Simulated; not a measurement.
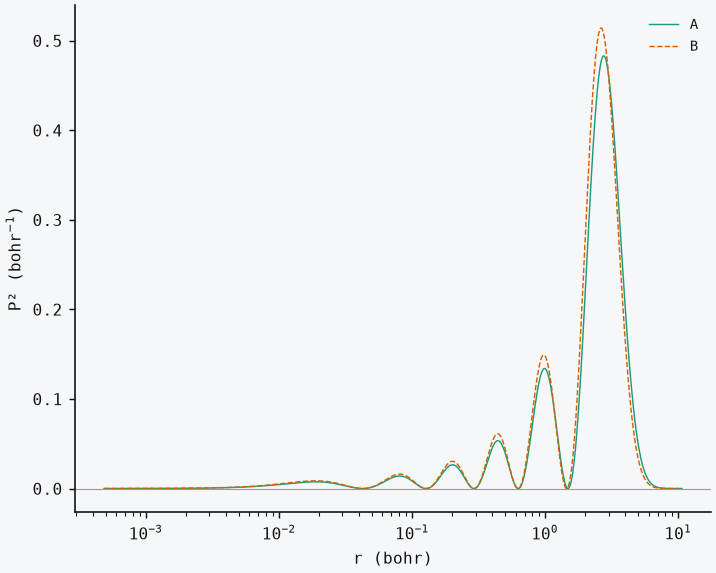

Lr³⁺ (Z = 103, 100 electrons) was computed in two configurations: [Rn] 5f11 7p3 (5f5/2: 6, 5f7/2: 5, 7p1/2: 2, 7p3/2: 1); [Rn] 5f12 7s1 7p1 (5f5/2: 6, 5f7/2: 6, 7p1/2: 1). Theory: Dirac Kohn-Sham, LDA (Slater exchange, Perdew-Wang correlation), spin-unpolarised, spherical densities, finite nucleus (computed with the in-house radial solver).

The plot shows P² of the 7p1/2 orbital in both runs (large components where relativistic).

Q: Assign A and B.

Answer: A is [Rn] 5f12 7s1 7p1 (5f5/2: 6, 5f7/2: 6, 7p1/2: 1) (⟨r⟩ = 2.99 bohr, eigenvalue −24.0 eV); B is [Rn] 5f11 7p3 (5f5/2: 6, 5f7/2: 5, 7p1/2: 2, 7p3/2: 1) (⟨r⟩ = 2.84 bohr, eigenvalue −26.8 eV). The orbital is smaller where the other electrons screen the nucleus less.

Time and hardware: of two timed runs behind this, the shorter took 0.33 s of wall time and the longer 0.37 s, on one thread (processor not recorded).
